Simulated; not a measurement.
# CsPbCl3 (model cell, started as cubic perovskite with Pb in the octahedra): a soft mode frozen in

Which phase does CsPbCl3 (model cell, started as cubic perovskite with Pb in the octahedra) fall into along its unstable mode, and how much energy does it gain?

Calculated with an electronic-structure code; DFT PBE, scalar-relativistic, plane waves, PAW; PAW set soft_1.

### Step 1. The starting structure

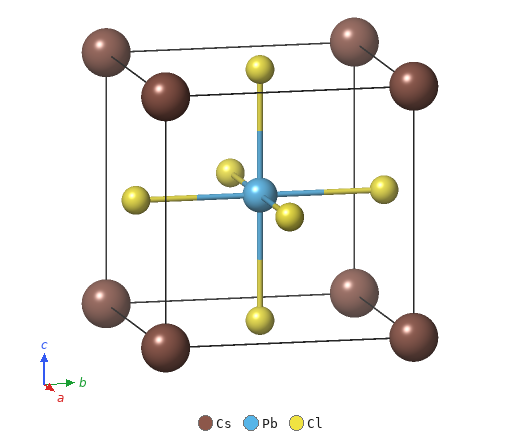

The cell as given, slightly off an axis (caesium brown, lead blue, chlorine yellow). Some periodic images of atoms are drawn too.

### Step 2. Phonons on a q mesh

The cell comes from relaxations at this level that are not shown. Stability and thermal properties need the whole zone. Linear response on a 2×2×2 q mesh gives force constants as far as a supercell of that size would, and the tensors from the zone-centre run are typed in so that the long-range dipole term is interpolated apart.

Contents of input.yaml:

```yaml
crystal:
  lattice:
    - [5.7354216158, 0.0, 0.0]
    - [0.0, 5.7354216158, 0.0]
    - [0.0, 0.0, 5.7354216158]
  atoms:
    - { symbol: Cs, position: [0.0, 0.0, 0.0] }
    - { symbol: Pb, position: [0.5, 0.5, 0.5] }
    - { symbol: Cl, position: [0.5, 0.5, 0.0] }
    - { symbol: Cl, position: [0.5, 0.0, 0.5] }
    - { symbol: Cl, position: [0.0, 0.5, 0.5] }
kpoints:
  mp_grid: { grid: [8, 8, 8] }
hamiltonian:
  xc: pbe
  pseudopotentials: { kind: paw, paw: { folder: soft_1 } }
scf:
  occupations: { method: fixed }
output:
  eigenvalues: true
phonons:
  method: dfpt
  qmesh: [2, 2, 2]
  temperatures: { t_max: 1000, t_step: 50 }
  qpath:
    path:
      - [[0.0, 0.0, 0.0], [0.0, 0.5, 0.0], [0.5, 0.5, 0.0], [0.0, 0.0, 0.0], [0.5, 0.5, 0.5], [0.0, 0.5, 0.0]]
      - [[0.5, 0.5, 0.5], [0.5, 0.5, 0.0]]
    npoints: 10
  non_analytic_term:
    high_frequency_dielectric_tensor: [[3.6896, 0.0, 0.0], [0.0, 3.6896, 0.0], [0.0, 0.0, 3.6896]]
    born_effective_charges:
      - { species: Cs, tensor: [[1.3071, 0.0, 0.0], [0.0, 1.3071, 0.0], [0.0, 0.0, 1.3071]] }
      - { species: Pb, tensor: [[3.8629, 0.0, 0.0], [0.0, 3.8629, 0.0], [0.0, 0.0, 3.8629]] }
      - { species: Cl, tensor: [[-0.7444, 0.0, 0.0], [0.0, -0.7444, 0.0], [0.0, 0.0, -3.6812]] }
      - { species: Cl, tensor: [[-0.7444, 0.0, 0.0], [0.0, -3.6812, 0.0], [0.0, 0.0, -0.7444]] }
      - { species: Cl, tensor: [[-3.6812, 0.0, 0.0], [0.0, -0.7444, 0.0], [0.0, 0.0, -0.7444]] }
    source: "zone-centre run at this cell"
```

Command:

```console
$ dft run input.yaml --threads 8 --pin off --max-ram 16384MiB --backend cpu --events-out ev --progress --plain --runs-dir out
```

Numbers of over 12 decimals in the logs are rounded to 6 here.

The log of the run:

```text
Engine: dft, aarch64-unknown-linux-gnu
Pseudopotentials: kind: paw
Pseudopotential: Cs, paw, valence charge 9, recommended cutoff 420 eV (normal), soft_1/Cs.paw
Pseudopotential: Pb, paw, valence charge 14, recommended cutoff 420 eV (normal), soft_1/Pb.paw
Pseudopotential: Cl, paw, valence charge 7, recommended cutoff 420 eV (normal), soft_1/Cl.paw
Functional definition: PBE
  parameter kappa = 0.804
  parameter beta = 0.066725
  exchange = pbe_x(kappa = kappa, mu = beta*pi^2/3)
  correlation = pbe_c(beta = beta)
Crystal: 5 atoms, lattice volume = 188.667 Å³
Basis set: ecut = 420 eV, 3743 PW (Γ), exchange–correlation on 80×80×80 points (8 copies of the dense FFT grid, shifted against one another)
Bands: 27, of which v1, the nominal top of the filled ones, is band 22 counted from 1 (21 counted from 0)
Symmetry: 48 space group operations
k-points: 35 of 512
Non-local potential: Cs, projectors of the file, l = 0: 3, l = 1: 2, l = 2: 2, l = 3: 2
Non-local potential: Pb, projectors of the file, l = 0: 2, l = 1: 2, l = 2: 2, l = 3: 1
Non-local potential: Cl, projectors of the file, l = 0: 2, l = 1: 2, l = 2: 1
PAW form: soft (Blöchl's): semilocal exchange-correlation on the pseudo side does not see the compensation charge
PAW one-centre angular grid: Cs, 194 points (default); XC on 64 Gauss nodes
PAW one-centre angular grid: Pb, 590 points (default); XC on 64 Gauss nodes
PAW one-centre angular grid: Cl, 110 points (default); XC on 64 Gauss nodes
Initial density: superposition of atomic densities (chi_scale 0.1, normalization cell, long waves kept (reshape's long-wave potential 0.01 eV rms))
Initial wavefunctions: pseudopotential atomic-orbital guess
Functional: x = pbe(κ = 0.804, μ = 0.219515), c = pbe(β = 0.066725)
SCF iter   1: F=—  HF=-20826.903782 eV  |F-HF|=—  |Δ(HF+E_count)|=         —  Δρ=2.21e-2  dr2=2.04e0  ethr=3.10e-3  ⟨swp⟩=5.0  Hψ=3973  notcnv=0  defer=68
preconditioner: auto → Resta (q_TF=auto, 2.141 Å⁻¹)  ε∞=2.9  [insulator: Δε(μ)=1.959 eV  Ē_g=12.604 eV  n_scr=26 (ndim 8)  ℏωp=17.5 eV  f_vac=0.021  ε∞_Penn≈2.9]
SCF iter   2: F=—  HF=-20826.227004 eV  |F-HF|=—  |Δ(HF+E_count)|=   6.77e-1  Δρ=1.10e-2  dr2=7.02e-1  ethr=3.10e-3  ⟨swp⟩=2.6  Hψ=1402  notcnv=0  defer=72
SCF iter   3: F=—  HF=-20825.913181 eV  |F-HF|=—  |Δ(HF+E_count)|=   3.14e-1  Δρ=3.28e-3  dr2=3.68e-2  ethr=1.59e-3  ⟨swp⟩=3.8  Hψ=2367  notcnv=0  defer=95
SCF iter   4: F=—  HF=-20825.904984 eV  |F-HF|=—  |Δ(HF+E_count)|=   8.20e-3  Δρ=1.20e-3  dr2=3.98e-3  ethr=8.37e-5  ⟨swp⟩=2.8  Hψ=1730  notcnv=0  defer=99
SCF iter   5: F=—  HF=-20825.905936 eV  |F-HF|=—  |Δ(HF+E_count)|=   9.53e-4  Δρ=2.16e-4  dr2=8.35e-5  ethr=9.06e-6  ⟨swp⟩=3.1  Hψ=1894  notcnv=0  defer=101
SCF iter   6: F=—  HF=-20825.906037 eV  |F-HF|=—  |Δ(HF+E_count)|=   1.01e-4  Δρ=4.75e-5  dr2=5.50e-6  ethr=1.90e-7  ⟨swp⟩=2.0  Hψ=1672  notcnv=0  defer=102
SCF iter   7: F=—  HF=-20825.906041 eV  |F-HF|=—  |Δ(HF+E_count)|=   4.25e-6  Δρ=1.21e-5  dr2=2.50e-7  ethr=1.25e-8  ⟨swp⟩=2.0  Hψ=1648  notcnv=0  defer=95
SCF iter   8: F=—  HF=-20825.906041 eV  |F-HF|=—  |Δ(HF+E_count)|=   7.20e-7  Δρ=2.53e-6  dr2=1.92e-8  ethr=5.68e-10  ⟨swp⟩=2.0  Hψ=1708  notcnv=0  defer=83
SCF iter   9: F=—  HF=-20825.906041 eV  |F-HF|=—  |Δ(HF+E_count)|=   6.34e-9  Δρ=3.31e-7  dr2=1.90e-10  ethr=4.37e-11  ⟨swp⟩=2.0  Hψ=1680  notcnv=0  defer=83
SCF iter  10: F=-20825.906041 eV  HF=-20825.906041 eV  |F-HF|=1.09e-11  |Δ(HF+E_count)|=  5.57e-10  Δρ=5.92e-8  dr2=6.47e-12  ethr=1.00e-12  ⟨swp⟩=14.2  Hψ=7359  notcnv=0
SCF 1 converged in 10 iterations: F = -20825.906041 eV  dr2 = 6.47e-12
  greatest PAW one-centre occupation: 0.983 electrons in one spin orbital (limit 2), on the Pb atom at site 1 (counted from 0), in its partial waves of l = 2
NSCF: frozen V_eff on 35 k-points
NSCF: frozen V_eff on 125 k-points
DFPT response loops at q = (0, 0, 0) (fractional): preconditioner auto → Resta (q_TF=auto, 2.141 Å⁻¹)  ε∞=5.2 (no band partly filled); β = 1.00, the filter's whole step (`scf.mixing.beta` (0.50) is not read by the response loops at its default; to damp them type it under 1.00, their step now; it binds the ground state too); Broyden in place of MSR1
NSCF: frozen V_eff on 250 k-points
DFPT response loops at q = (0, 0, -0.5) (fractional): mixed as the last ones told, above
NSCF: frozen V_eff on 250 k-points
DFPT response loops at q = (0, -0.5, -0.5) (fractional): mixed as the last ones told, above
NSCF: frozen V_eff on 250 k-points
DFPT response loops at q = (-0.5, -0.5, -0.5) (fractional): mixed as the last ones told, above
SCF converged after 10 iterations
Free energy (F): -20825.906041 eV
Harris-Foulkes:  -20825.906041 eV  (|F-HF|=1.09e-11)
Internal energy: -20825.906041 eV  (E = F + TS)
E sigma→0 (E₀):  -20825.906041 eV
Fermi energy:    3.143471 eV
--- Per-component energies (eV) ---
  E_band       = -257.857613
  E_kinetic    = 892.072936
  E_local      = -2687.966094  (includes V_loc(G=0)·N_el)
  E_nonlocal   = 421.484626
  E_hartree    = 1011.125658
  E_xc         = -709.459765
  E_vxc        = -626.651097  (∫ρ·V_xc dr)
  E_paw        = -17427.089374  (= ΣΔE_a)
  E_vpaw       = -279.049516  (= ΣTr[D̂ρ^β])
  E_aug_tail   = 0.000319  (compensation charges beyond the density's cutoff)
  E_ewald      = -2326.074348
  E_smearing   = -0.000000  (= −TS)
  E_closure    = 0.000000  (closes the sum)
  Σ components = -20825.906041   (vs F -20825.906041, Δ=0.00e0)
--- Band table (eV; the first three rows and the last of 35) ---
  k-point 0: bands = [... 18 lower, 1.0305, 1.1073, 1.1073, 1.1073, 6.8208, 7.8958, 7.8958, 8.7736, ... 1 higher]
  k-point 1: bands = [... 18 lower, 1.0177, 1.0940, 1.0940, 1.1024, 6.9546, 7.9847, 7.9960, 8.7417, ... 1 higher]
  k-point 2: bands = [... 18 lower, 0.9848, 1.0637, 1.0637, 1.1538, 7.2311, 7.9039, 8.2592, 8.3225, ... 1 higher]
  k-point 34: bands = [... 18 lower, 1.4047, 1.4047, 1.4047, 3.1435, 5.3627, 5.3627, 5.3627, 8.5749, ... 1 higher]
--- Phonons (Γ-DFPT): 4 representative perturbations + reference (Σ response iterations 15) ---
  ASR residual: 5.794e-5 → 0.000e0 eV/Å²; symmetrization residual: 3.453e-5 eV/Å²
  ASR residual per site (eV/Å²): 5.79e-5 3.43e-5 4.58e-5 4.58e-5 4.58e-5
  Γ frequencies (cm⁻¹): -10.11 -10.11 -10.11 0.00 0.00 0.00 30.78 30.78 30.78 56.73 56.73 56.73 111.45 111.45 111.45
--- Phonons (arbitrary-q DFPT): 4 irreducible q on the 2×2×2 mesh ---
  q = [0.0000, 0.0000, 0.0000] (star 1, of the zone-centre solve; hermiticity 4.04e-5, symmetrization 1.20e-11): -10.11 -10.11 -10.11 -0.00 0.00 0.00 30.78 30.78 30.78 56.73 56.73 56.73 111.45 111.45 111.45
  q = [0.0000, 0.0000, -0.5000] (star 3, 9 solved perturbations in 975 linear systems a pass and spin channel, the states on 125 of 512 k-point pairs; hermiticity 5.17e-6, symmetrization 3.52e-8): 5.23 5.23 17.32 17.32 39.06 41.02 47.62 47.62 49.58 49.58 53.23 107.55 111.12 111.12 230.76
  q = [0.0000, -0.5000, -0.5000] (star 3, 9 solved perturbations in 975 linear systems a pass and spin channel, the states on 125 of 512 k-point pairs; hermiticity 4.47e-6, symmetrization 1.17e-7): -43.24 -5.82 -5.82 12.79 37.09 46.47 46.47 47.03 47.03 90.90 97.29 97.29 110.76 197.80 240.99
  q = [-0.5000, -0.5000, -0.5000] (star 1, 4 solved perturbations in 350 linear systems a pass and spin channel, the states on 125 of 512 k-point pairs; hermiticity 5.17e-7, symmetrization 4.10e-9): -43.75 -43.75 -43.75 11.83 11.83 11.83 84.02 84.02 84.02 91.70 91.70 91.70 197.48 197.48 247.99
  sum rule: each row above includes the acoustic sum rule's correction from the zone centre's row sums; it moved no ω² by more than (0.59 cm⁻¹)²
  mesh force constants: q→R imaginary residual 7.73e-18; ASR residual 5.794e-5 → 0.000e0 eV/Å²; symmetrization residual 2.665e-15 eV/Å²
  interpolated dispersion: 63 rows × 15 modes
  density of states and harmonic sums: on the 12×12×12 q-mesh, interpolated from the force constants of a 2×2×2 supercell (with the dipole–dipole term of supplied tensors)
  largest difference from the sums on the solved wave vectors: F 7.33e-2 eV, S 1.03e-4 and C_V 2.95e-5 eV/K
  zero-point energy: 0.062521 eV/cell   skipped modes (ω ≤ 0): 170, of them read as no rigid motion or as one in doubt: 167 (1.906e0 modes/cell left out, lowest -43.75 cm⁻¹)   left out of the sums: 1.27e-1 of the cell's modes: C_V's classical limit lies that fraction below 3 k_B per atom; for a crystal, a wire or a layer, F and S can be off by more, and a phonons.interpolated_qmesh denser along its periods is the remedy for the sampling
```

Elapsed: 3.3 min, on 8 threads of Arm Neoverse V1, shared host; peak memory 2 GiB.

This step gave:

- gap on the k-mesh: 2.219 eV
- volume per atom: 37.73 Å³
- sum-rule residual before enforcement: 5.79e-5 eV/Å²
- lowest frequency on the path: -43.75 cm⁻¹
- point group: m-3m
- highest frequency on the path or at a solved wavevector: 248 cm⁻¹
- highest optical mode at the zone centre (no LO-TO term): 111.5 cm⁻¹
- lowest optical zone-centre mode: -10.11 cm⁻¹
- lowest mode on the q mesh (acoustic modes at Γ apart): -43.75 cm⁻¹

Frequencies (cm⁻¹) solved at each irreducible wavevector; negative means imaginary. Frequencies by wavevector, by row:

```
q in reciprocal lattice units  star  mode 1  mode 2  mode 3  mode 4  mode 13  mode 14  mode 15
                        0 0 0     1   -10.1   -10.1   -10.1       0    111.5    111.5    111.5
                     0 0 -0.5     3     5.2     5.2    17.3    17.3    111.1    111.1    230.8
                  0 -0.5 -0.5     3   -43.2    -5.8    -5.8    12.8    110.8    197.8      241
               -0.5 -0.5 -0.5     1   -43.8   -43.8   -43.8    11.8    197.5    197.5      248
```

Interpolated from a 2×2×2 q mesh, with the LO-TO term (at Γ the limit along the path; where Γ stands inside the path, tables give the limit on arrival). The phonon branches at the labelled points (cm⁻¹):

```
    point  branch 1  branch 2  branch 3  branch 4  branch 12  branch 13  branch 14  branch 15
        Γ       -10       -10         0         0         64        112        112        215
        X         5         5        17        17        108        111        111        231
        M       -43        -6        -6        13         97        111        198        241
        Γ       -10       -10         0         0         64        112        112        215
        R       -44       -44       -44        12         92        198        198        248
        X         5         5        17        17        108        111        111        231
jump to R       -44       -44       -44        12         92        198        198        248
        M       -43        -6        -6        13         97        111        198        241
```

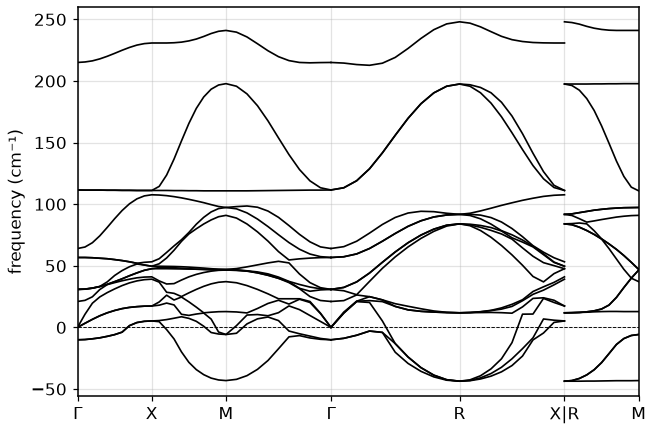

Phonon branches along the path.

Symmetry leaves 4 wavevectors to solve. The lowest mode among them, the acoustic zeros apart, lies at q = (-0.5, -0.5, -0.5) and is imaginary, 43.8i cm⁻¹, so the energy falls along it.

### Step 3. The mode frozen in, largest atomic shift 0 Å

The mode followed lies at q = (-0.5, -0.5, -0.5) with frequency 43.7i cm⁻¹ and is 3-fold degenerate, the softest among the wavevectors solved. At small amplitude the distorted cell has space group no. 140 by a symmetry search on the positions. The undistorted cell that holds it gives the zero of energy on the same k mesh.

System of this step: CsPbCl3 (model cell, started as cubic perovskite with Pb in the octahedra). The structure is cubic, space group Pm-3m (No. 221). The conventional cell has a = 5.735 Å, b = 5.735 Å, c = 5.735 Å, α = 90.00°, β = 90.00°, γ = 90.00°. Nearest to Cs lie 12 Cl at 4.06 Å. Nearest to Pb lie 6 Cl at 2.87 Å. Nearest to Cl lie 2 Pb at 2.87 Å and 4 Cs at 4.06 Å. Farther neighbours and most contacts between anions are not listed.

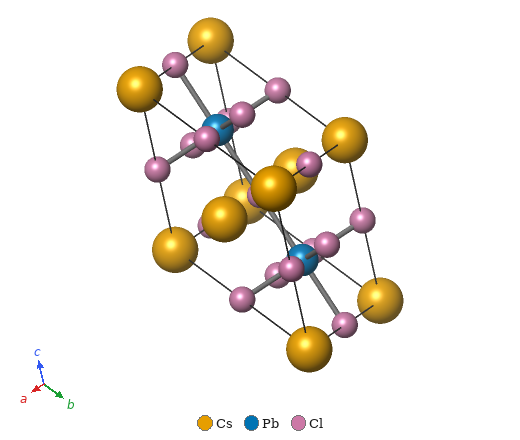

The cell of this step (caesium orange, lead blue, chlorine pink). Some periodic images of atoms are drawn too.

Contents of input.yaml:

```yaml
crystal:
  lattice:
    - [5.7354216158, 5.7354216158, 0.0]
    - [5.7354216158, 0.0, 5.7354216158]
    - [5.7354216158, 0.0, -5.7354216158]
  atoms:
    - { symbol: Cs, position: [0.0, 0.0, 0.0] }
    - { symbol: Cs, position: [0.0, 0.5, 0.5] }
    - { symbol: Pb, position: [0.5, 0.25, 0.75] }
    - { symbol: Pb, position: [0.5, 0.75, 0.25] }
    - { symbol: Cl, position: [0.5, 0.0, 0.0] }
    - { symbol: Cl, position: [0.5, 0.5, 0.5] }
    - { symbol: Cl, position: [0.0, 0.5, 0.0] }
    - { symbol: Cl, position: [0.0, 0.0, 0.5] }
    - { symbol: Cl, position: [0.5, 0.0, 0.5] }
    - { symbol: Cl, position: [0.5, 0.5, 0.0] }
kpoints:
  mp_grid: { grid: [6, 6, 6] }
hamiltonian:
  xc: pbe
  pseudopotentials: { kind: paw, paw: { folder: soft_1 } }
scf:
  occupations: { method: gaussian, width: 0.02 }
output:
  forces: true
  stress: true
  eigenvalues: true
```

The log of the run:

```text
[...]
Crystal: 10 atoms, lattice volume = 377.334 Å³
Basis set: ecut = 420 eV, 7391 PW (Γ), exchange–correlation on 120×120×120 points (8 copies of the dense FFT grid, shifted against one another)
Bands: 54, of which v1, the nominal top of the filled ones, is band 44 counted from 1 (43 counted from 0)
Symmetry: 96 space group operations
[...]
k-points: 16 of 216
[...]
k-point 0: bands = [... 40 lower, 1.4046, 1.4046, 1.4046, 3.1434, 5.3627, 5.3627, 5.3627, 6.8207, ... 4 higher]
  k-point 1: bands = [... 40 lower, 1.3531, 1.3531, 1.3776, 2.7754, 5.6317, 5.6317, 5.7329, 6.9968, ... 4 higher]
  k-point 2: bands = [... 40 lower, 1.2647, 1.2647, 1.3053, 2.0460, 6.3111, 6.3111, 6.4888, 7.3853, ... 4 higher]
  k-point 15: bands = [... 40 lower, 1.1397, 1.3224, 1.7897, 2.1044, 5.9724, 6.1852, 6.6352, 7.9312, ... 4 higher]
[key lines of the parts left out:]
SCF converged after 8 iterations
Free energy (F): -41651.812250 eV
Fermi energy:    4.252957 eV
P = ⅓ Tr σ = -0.0033 GPa (-0.033 kbar)
```

Wall time 3.8 s (8 threads); peak memory 1.3 GiB.

Numbers from this step:

```yaml
pressure: -0.003321 GPa
energy_from_the_undistorted_cell: 0 meV/atom
```

At this level the gap is 2.22 eV on the k-mesh of the self-consistent run, which can miss the band edges.

### Step 4. The mode frozen in, largest atomic shift 0.6 Å

The atoms are moved along the unstable eigenvector, the largest shift by 0.6 Å, with the cell fixed.

input.yaml, the sections that differ from step 3:

```yaml
crystal:
  lattice:
    - [5.7354216158, 5.7354216158, 0.0]
    - [5.7354216158, 0.0, 5.7354216158]
    - [5.7354216158, 0.0, -5.7354216158]
  atoms:
    - { symbol: Cs, position: [0.0, 0.0, 0.0] }
    - { symbol: Cs, position: [0.0, 0.5, 0.5] }
    - { symbol: Pb, position: [0.5, 0.25, 0.75] }
    - { symbol: Pb, position: [0.5, 0.75, 0.25] }
    - { symbol: Cl, position: [0.5, -0.0523065295, -0.0523065295] }
    - { symbol: Cl, position: [0.5, 0.5523065295, 0.5523065295] }
    - { symbol: Cl, position: [0.0, 0.5, 0.0] }
    - { symbol: Cl, position: [0.0, 0.0, 0.5] }
    - { symbol: Cl, position: [0.5, 0.0523065295, 0.4476934705] }
    - { symbol: Cl, position: [0.5, 0.4476934705, 0.0523065295] }
# kpoints, hamiltonian, scf, output: as in step 3
```

The log of the run:

```text
[...]
Crystal: 10 atoms, lattice volume = 377.334 Å³
Basis set: ecut = 420 eV, 7391 PW (Γ), exchange–correlation on 120×120×120 points (8 copies of the dense FFT grid, shifted against one another)
Bands: 54, of which v1, the nominal top of the filled ones, is band 44 counted from 1 (43 counted from 0)
Symmetry: 16 space group operations
[...]
k-points: 30 of 216
[...]
k-point 0: bands = [... 40 lower, 1.2771, 1.2935, 1.2935, 2.7874, 5.3023, 5.3258, 5.3258, 6.9688, ... 4 higher]
  k-point 1: bands = [... 40 lower, 1.2555, 1.2690, 1.3045, 2.4952, 5.5302, 5.5518, 5.6223, 7.1308, ... 4 higher]
  k-point 2: bands = [... 40 lower, 1.1907, 1.2086, 1.3285, 1.9029, 6.0730, 6.1479, 6.3058, 7.3751, ... 4 higher]
  k-point 29: bands = [... 40 lower, 1.0937, 1.2378, 1.7203, 2.1082, 5.7275, 5.7275, 6.0516, 8.1057, ... 4 higher]
[key lines of the parts left out:]
SCF converged after 8 iterations
Free energy (F): -41651.892718 eV
Fermi energy:    4.044806 eV
P = ⅓ Tr σ = -0.3908 GPa (-3.908 kbar)
```

Elapsed: 6.5 s, on 8 threads; peak memory 1.5 GiB; 50 s of CPU time.

This step gave:

| Property | Result |
| --- | --- |
| pressure | -0.3908 GPa |
| gap on the k-mesh | 2.515 eV |
| energy from the undistorted cell | -8.047 meV/atom |

The energy, extrapolated to zero smearing, is -8.05 meV/atom against the undistorted cell.

The run ends at a pressure of -0.39 GPa, with forces up to 0.011 eV/Å.

### Step 5. Energy along the mode, all amplitudes (two of the runs are shown above)

An imaginary frequency means negative curvature, so the energy should fall and then rise again as anharmonic terms take over.

Numbers from this step:

* depth at the lowest point sampled: 8.047 meV/atom
* largest atomic shift at that point: 0.6 Å

Energy from the parent against largest atomic shift:

```
largest atomic shift (Å)  energy from the parent (meV/atom)
                   0.000                                  0
                   0.040                              -0.08
                   0.080                             -0.316
                   0.140                             -0.946
                   0.220                              -2.23
                   0.320                              -4.27
                   0.450                              -6.88
                   0.600                              -8.05
```

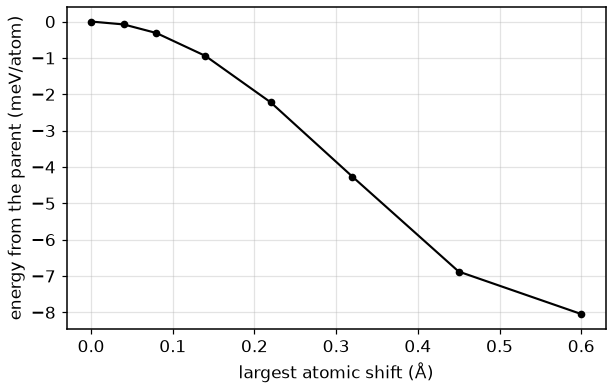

Energy from the parent against largest atomic shift.

Displacement at unit largest shift by atom:

```
atom  x (Å)  y (Å)  z (Å)  size
 Cs1   0.00   0.00   0.00  0.00
 Cs2   0.00   0.00   0.00  0.00
 Pb3   0.00   0.00   0.00  0.00
 Pb4   0.00   0.00   0.00  0.00
 Cl5  -1.00   0.00   0.00  1.00
 Cl6   1.00   0.00   0.00  1.00
 Cl7   0.00   0.00   0.00  0.00
 Cl8   0.00   0.00   0.00  0.00
 Cl9   0.00   0.00   1.00  1.00
Cl10   0.00   0.00  -1.00  1.00
```

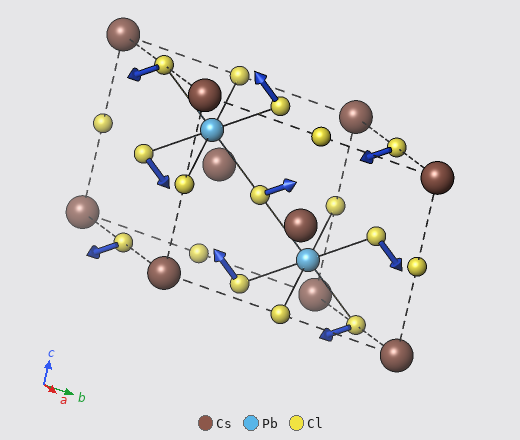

Displacement at unit largest shift as arrows, the longest 1 Å. Some periodic images of atoms are drawn too.

The lowest of the steps tried is the last one, at 0.6 Å, 8.05 meV/atom below the parent; the bottom of the well need not coincide with a step.

(Part 1 of 3 ends here.)

[Logs are printed without paths, hosts, clocks, repeated set-up lines and the standing remarks that a program may print on its own settings, such as how far it seeks lower states.]

[Hosts, paths, dates, database ids (printed as entryN), source tags and the programs' standing remarks are cut or masked in the printed files.]
